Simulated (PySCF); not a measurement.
## Electronic structure of C$_{4}$H$_{10}$ClNSi$_{2}$ in real space

Input

```
{"job": {"kind": "nmr", "xc": "PBE0", "basis": "pcSseg-1"}, "charge": 0, "multiplicity": 1}
N     -3.008185    -2.137559    -0.699795
C     -2.954490    -1.002653    -0.564915
C     -2.847327     0.412472    -0.393738
Si    -1.133335     0.897773     0.338112
Cl    -1.098129     0.336418     2.276418
C      0.249374     0.025053    -0.631930
C      1.637098     0.245660    -0.023509
Si     3.005875    -0.660133    -0.988879
H     -2.992466     0.888244    -1.363769
H     -3.647213     0.744488     0.269195
H     -1.033547     2.357973     0.269630
H      0.255237     0.371327    -1.667313
H      0.042700    -1.047850    -0.672723
H      1.630744    -0.092852     1.013777
H      1.849802     1.315942     0.008619
H      4.294325    -0.412009    -0.342108
H      3.028951    -0.143045    -2.360139
H      2.711826    -2.092932    -1.008109
```

Command:

```sh
OMP_NUM_THREADS=1 python probes_run.py task.json out
```

Geometry: GFN2-xTB.

All numbers below come from PySCF, PBE0/pcSseg-1, SCF density, gas phase, non-relativistic.

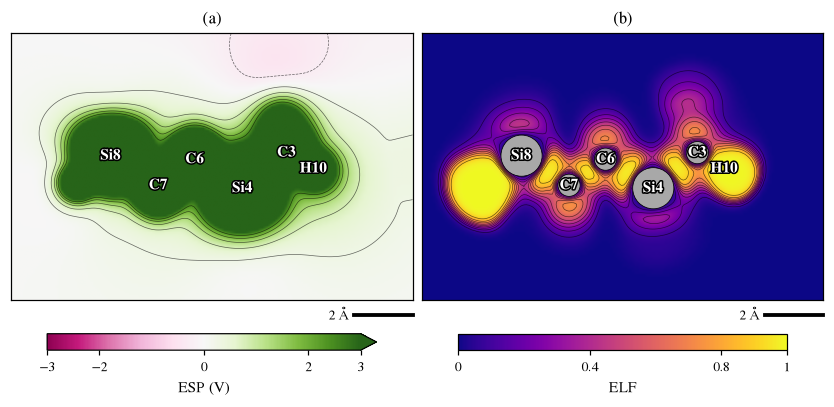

Figure 1. (a) electrostatic potential; (b) ELF on the plane of atoms C3, Si4 and C6. Grey discs cover the atomic cores in the ELF map.

Q: Read the bonding off the picture.

A:
- The plane passes through C, Si and H nuclei.
- C–Si (1.90 Å): the ELF peaks at about 0.95 between the atoms (a shared electron pair).
- C–H (1.09 Å): the ELF climbs to about 1 towards the hydrogen, as it does in any bond to H: a covalent bond by its length.
- C–C (1.53 Å): the ELF peaks at about 0.95 between the atoms: a shared electron pair.
- In this plane, outside the dense part of the molecule, the potential is most negative (−0.5 V) near N1, which lies off the plane.

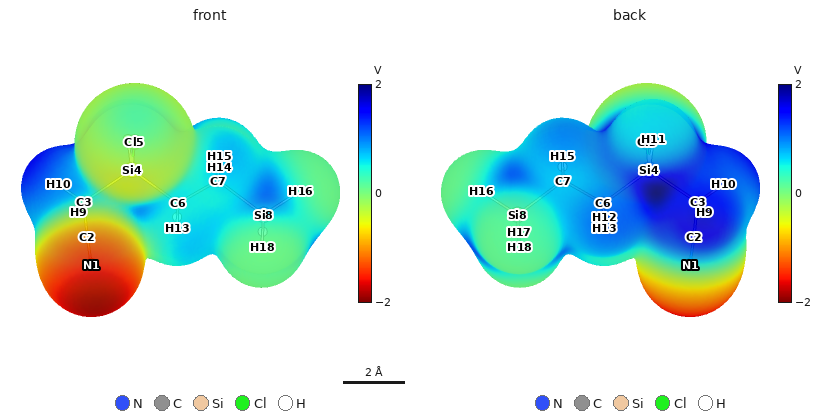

Figure 2. The molecular electrostatic potential painted on the density surface at 0.002 e/bohr³, seen from the front and from behind; the colour scale runs from red (negative) to blue (positive).

Q: Where is the surface potential most negative and most positive?

A: The most negative region (about −1.9 V, or −44 kcal/mol for a unit charge) lies over N1, the most positive (about +1.7 V, or +39 kcal/mol for a unit charge) over Si4. N1 is a likely acceptor of a hydrogen bond.

Q: What dipole moment does the calculation give?

A: Its dipole moment is 4.14 D.

The PBE0/pcSseg-1 NMR shielding run behind this (18 atoms in its input) took 57 s of wall time on one thread of Arm Neoverse V1, with a peak memory of 0.9 GiB. The host was shared, so the time is rough.
